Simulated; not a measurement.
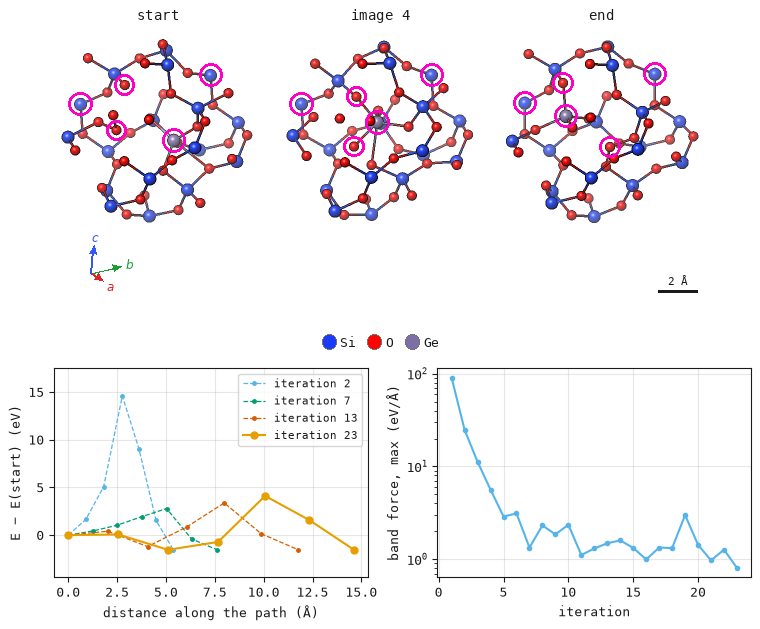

NEB run on SiO2 with a Si vacancy (35 atoms in the cell, charge +2). Images are numbered from 0 (start) to 6 (end). The plot follows the band through its iterations. The picture is a ball-and-stick view of the atoms within 5.2 Å of the middle of the path, seen slightly off an axis. The atoms that move most are ringed. Bonds to atoms that aren't drawn are left out.

Computed with DFT PBE, scalar-relativistic, plane waves, PAW. Run with plane-wave cutoff 420 eV; k-point mesh 2 × 2 × 2; Gaussian smearing 0.05 eV; 5 movable images; climbing image; force threshold 0.05 eV/Å; iteration limit 23; starting path by straight interpolation.

### How did the profile develop, and is the result final?

The result isn't final. The band hadn't converged when the run stopped after 23 iterations. The largest component of the band force went from 90 to 0.8 eV/Å. The barrier read from it is provisional: over the last two iterations the highest image moved from 3.41 eV to 4.12 eV. The first iteration put the highest image at 38.39 eV. Relative to the start the highest point is image 4 at +4.12 eV and the end lies at −1.51 eV, but the profile dips to −1.53 eV at image 2 on the way, so there may be more than one step; on an unconverged band the side maxima are provisional.

Limits of the set-up: the periodic images lie only 6.9 Å apart, so the values are limited by the cell's size; the cell is charged, on a uniform background, and energies carry no finite-size correction.

PAW datasets: the set soft_1.

A run of the PBE path search behind this (35 atoms in its input) lasted 43 min of wall time on 2 threads of Arm Neoverse V1, with a peak memory of 1.9 GiB. Launch command: `dft run input.yaml --threads 2 --pin off --max-ram 5120MiB --backend cpu --events-out ev --progress --plain --runs-dir out`. The host was shared, and the program was a development build.
